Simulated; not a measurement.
SiPH5O2: several calculations on one system

## 1. Relaxation

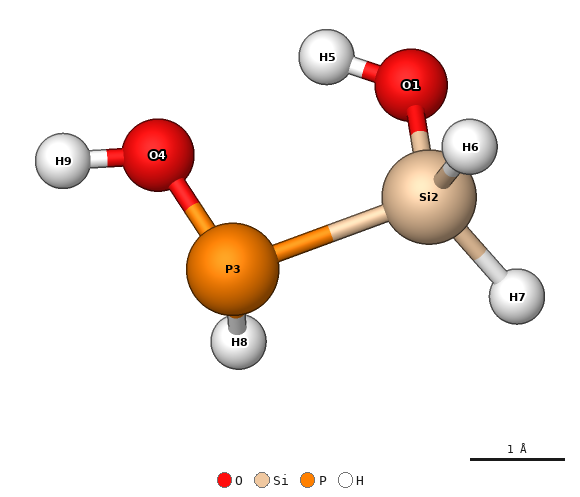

SiPH5O2, before the relaxation. Style: ball-and-stick. Shown face on.

The run was meant to prepare an end point of a later path (hydrogen shift) calculation, from a guessed geometry; whether the relaxed structure still is that end point isn't judged here.

Level of theory: RKS PBE/STO-3G.

Input
```yaml
crystal:
  periodic: [false, false, false]
  atoms:
    - { symbol: O, position_ang: [-1.0108, 0.7681, -1.08] }
    - { symbol: Si, position_ang: [0.4601, 1.0621, -0.4775] }
    - { symbol: P, position_ang: [0.7186, -0.7496, 0.795] }
    - { symbol: O, position_ang: [-0.7287, -1.1584, 1.0461] }
    - { symbol: H, position_ang: [-1.5357, 0.1256, -0.6007] }
    - { symbol: H, position_ang: [0.4665, 2.3053, 0.355] }
    - { symbol: H, position_ang: [1.5007, 1.1081, -1.5549] }
    - { symbol: H, position_ang: [1.0842, -1.6298, -0.2546] }
    - { symbol: H, position_ang: [-0.8664, -1.8777, 1.7546] }
basis:
  gaussian: { orbitals: STO-3G }
hamiltonian:
  xc: pbe
relax:
  f_tol: 0.02
  max_steps: 50
```

Run as
```bash
dft run input.yaml --threads 1 --pin off --max-ram 2048MiB --backend cpu --events-out ev --progress --plain --runs-dir out
```

Where does the relaxation end?

The atom that moves furthest after the best rigid fit is H9 (0.78 Å). By element the largest moves are H 0.78 Å, O 0.52 Å, P 0.20 Å, Si 0.08 Å. Near-neighbour distances that change, for instance: P3–O4 1.525 → 1.806 Å, O1–H5 0.958 → 1.077 Å, O1–Si2 1.616 → 1.717 Å, Si2–P3 2.229 → 2.279 Å. Bond angles that change, for instance: Si2–O1–H5 115.7° → 97.4°, P3–O4–H9 115.6° → 101.3°, Si2–P3–O4 101.6° → 88.6°. Among other motions, groups turn about P3–O4 by about 65°, O1–Si2 by about 20°. Over 11 accepted moves (12 points after the start) the energy falls by 2.403 eV. The largest force component goes from 11 to 0.0083 eV/Å. The line search rejected the trial step at point 5 of the run, counted from 0.

The structure at the end:

```xyz
9

O    -1.2187    0.7354   -0.7881
Si    0.4338    1.0194   -0.4166
P     0.8867   -0.7978    0.8816
O    -0.7970   -1.3775    0.5786
H    -1.3132   -0.2110   -0.2829
H     0.6371    2.2697    0.3213
H     1.3032    1.1039   -1.5962
H     1.3868   -1.5536   -0.2230
H    -1.2302   -1.2348    1.5083
```

After the run, drawn alike:

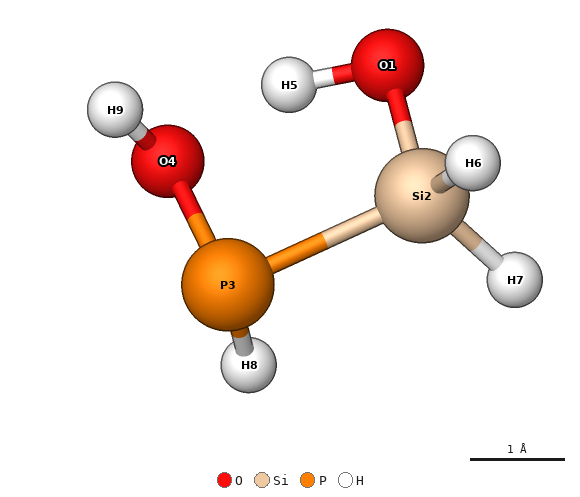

Limits of the set-up: STO-3G is a minimal basis, so the numbers are rough.

## 2. Relaxation

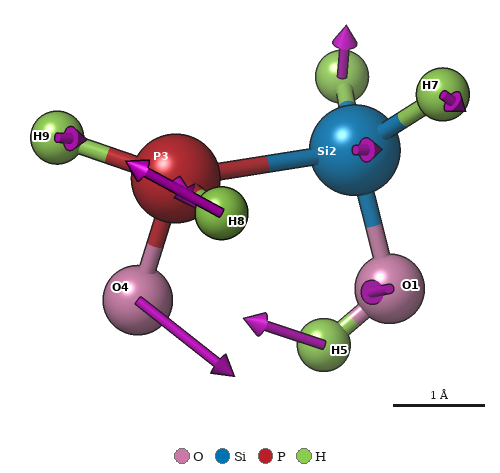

A relaxation of SiPH$_{5}$O$_{2}$. The starting structure is drawn; purple arrows show the displacements, 2 times their true length. The two geometries are superimposed by the best rigid fit.

The picture is a ball-and-stick view, seen at a tilt.

The run was meant to prepare an end point of a later path (hydrogen shift) calculation, from a guessed geometry; whether the relaxed structure still is that end point isn't judged here.

These are results of an electronic-structure code, RKS PBE/STO-3G, not measurements.

The input:
```yaml
crystal:
  periodic: [false, false, false]
  atoms:
    - { symbol: O, position_ang: [-1.0108, 0.7681, -1.08] }
    - { symbol: Si, position_ang: [0.4601, 1.0621, -0.4775] }
    - { symbol: P, position_ang: [0.7186, -0.7496, 0.795] }
    - { symbol: O, position_ang: [-0.7287, -1.1584, 1.0461] }
    - { symbol: H, position_ang: [-1.5357, 0.1256, -0.6007] }
    - { symbol: H, position_ang: [0.4665, 2.3053, 0.355] }
    - { symbol: H, position_ang: [1.5007, 1.1081, -1.5549] }
    - { symbol: H, position_ang: [1.0842, -1.6298, -0.2546] }
    - { symbol: H, position_ang: [0.99065, -1.01677, 2.14207] }
basis:
  gaussian: { orbitals: STO-3G }
hamiltonian:
  xc: pbe
relax:
  f_tol: 0.02
  max_steps: 50
output:
  orbitals: {}
```

Run as
```bash
dft run input.yaml --threads 1 --pin off --max-ram 2048MiB --backend cpu --events-out ev --progress --plain --runs-dir out
```

What did the optimiser do to the structure, and how much energy did it gain?

The largest move after the best rigid fit is that of O4, 0.70 Å. Largest moves by element: O 0.70 Å, H 0.63 Å, Si 0.21 Å, P 0.20 Å. Among the contacts that change: O4–H5 2.239 → 1.250 Å, O1–H5 0.958 → 1.233 Å, P3–O4 1.525 → 1.675 Å, Si2–P3 2.229 → 2.367 Å. New bonds form, among them: O4–H5 (2.24 → 1.25 Å). Among the angles between lasting bonds that change: Si2–P3–H8 96.4° → 123.2°, H8–P3–H9 122.9° → 97.2°, O4–P3–H9 88.6° → 109.9°. Over 10 accepted moves (11 points after the start) the energy falls by 78.6 kcal/mol. Largest force component: 7 eV/Å at the start, 0.0041 eV/Å at the end. The line search rejected the trial step at point 6 of the run, counted from 0. Cost: 22 s on 1 thread of Arm Neoverse V2, with other jobs on the host, peak memory 0.12 GiB.

Limits of the set-up: STO-3G is a minimal basis, so the numbers are rough.

## 3. Path

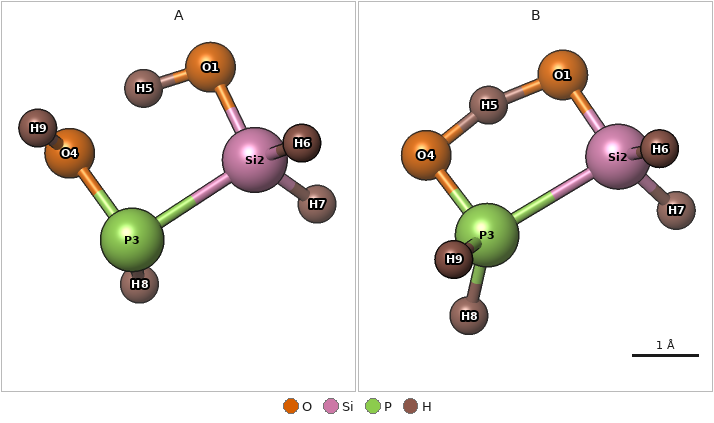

The two relaxed end points of a path for SiPH$_{5}$O$_{2}$. Style: ball-and-stick. Shown face on.

The calculation used RKS PBE/STO-3G.

Set-up: 7 movable images; climbing image; force threshold 0.05 eV/Å; iteration limit 60.

Start:
```xyz
9

O    -1.2173    0.7417   -0.7844
Si    0.4361    1.0201   -0.4125
P     0.8852   -0.8036    0.8778
O    -0.8000   -1.3780    0.5731
H    -1.3138   -0.2067   -0.2832
H     0.6428    2.2668    0.3307
H     1.3051    1.1076   -1.5920
H     1.3830   -1.5560   -0.2302
H    -1.2325   -1.2382    1.5036
```

End:
```xyz
9

O    -1.2342    0.8650   -1.0827
Si    0.2756    1.1796   -0.4867
P     0.2733   -0.9191    0.6075
O    -1.2548   -1.3125    0.0451
H    -1.4217   -0.2511   -0.5935
H     0.4851    2.2104    0.5407
H     1.4483    1.2130   -1.3730
H     1.1961   -1.9705    0.2918
H     0.3208   -1.0611    2.0338
```

> Predict the minimum-energy path and its barrier.

The energy climbs by 69.3 kcal/mol to image 4 and then falls by 32.3 kcal/mol, so the end point sits at +37.1 kcal/mol. Breaking: O4–H9 (1.04 → 1.61 at the top → 2.55 Å). Forming: O4–H5 (1.54 → 1.22 at the top → 1.25 Å), P3–H9 (2.25 → 1.49 at the top → 1.43 Å). The band is converged. At the top, the vibrational analysis gives one imaginary mode (1374i cm⁻¹), as a transition state must have.

Energies of the converged images:

| image | path (Å) | E (kcal/mol) |
| --- | --- | --- |
| 0 | 0.00 | 0.0 |
| 1 | 0.37 | 1.8 |
| 2 | 0.73 | 12.0 |
| 3 | 1.10 | 44.7 |
| 4 | 1.47 | 69.3 |
| 5 | 1.84 | 54.6 |
| 6 | 2.21 | 41.2 |
| 7 | 2.58 | 37.8 |
| 8 | 2.95 | 37.1 |

The geometry at the top of the path:

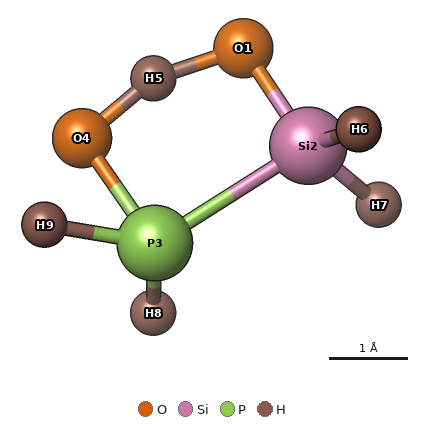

Limits of the set-up: STO-3G is a minimal basis, so the numbers are rough.
